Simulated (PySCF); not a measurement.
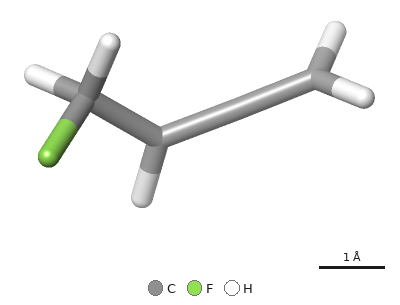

This is the input geometry for a relaxation of C$_{4}$H$_{5}$F. Style: stick. Shown at a tilt.

The start comes from GFN2-xTB.

Computed with PBE0-D3(BJ)/def2-SVP geometry optimisation, gas phase in PySCF 2.14.0, density-fitted response routines.

```xyz
10

C     2.0679    0.3905   -0.0761
C     0.8801   -0.1047   -0.1980
C    -0.3185   -0.5822   -0.3338
C    -1.5448    0.0825    0.2172
F    -2.2446   -0.7900    1.0222
H     2.4821    1.0630   -0.8102
H     2.7005    0.1409    0.7604
H    -0.4889   -1.5188   -0.8473
H    -2.2320    0.3714   -0.5880
H    -1.2928    0.9521    0.8312
```

Where does the relaxation end?

Answer. After 2 geometry steps the energy has fallen by 4.00 kJ/mol. The largest force component goes from 0.9 to 0.018 eV/Å. The atom that moves furthest after the best rigid fit is H6 (0.031 Å). Largest moves by element: H 0.031 Å, C 0.025 Å, F 0.017 Å. Near-neighbour distances that change, for instance: C1–H6 1.078 → 1.095 Å, C1–C2 1.293 → 1.307 Å, C2–C3 1.297 → 1.310 Å, C4–H10 1.094 → 1.102 Å. Among the angles between lasting bonds that change: F5–C4–H10 107.0° → 109.2°.

History of the run:

```
step  E − E(0), kJ/mol  largest force component, eV/Å
   0              0.00                         0.8962
   1             -3.96                         0.0897
   2             -4.00                         0.0184
```

The structure at the end:

```xyz
10

C     2.0765    0.3942   -0.0763
C     0.8757   -0.1072   -0.1984
C    -0.3343   -0.5944   -0.3194
C    -1.5564    0.0721    0.2302
F    -2.2564   -0.7927    1.0348
H     2.4814    1.0934   -0.8158
H     2.7173    0.1253    0.7701
H    -0.4866   -1.5346   -0.8651
H    -2.2250    0.3808   -0.5938
H    -1.2832    0.9678    0.8112
```

The PBE0-D3(BJ)/def2-SVP geometry optimisation behind this (10 atoms in its input) took 8.3 s of wall time on one thread (processor not recorded).
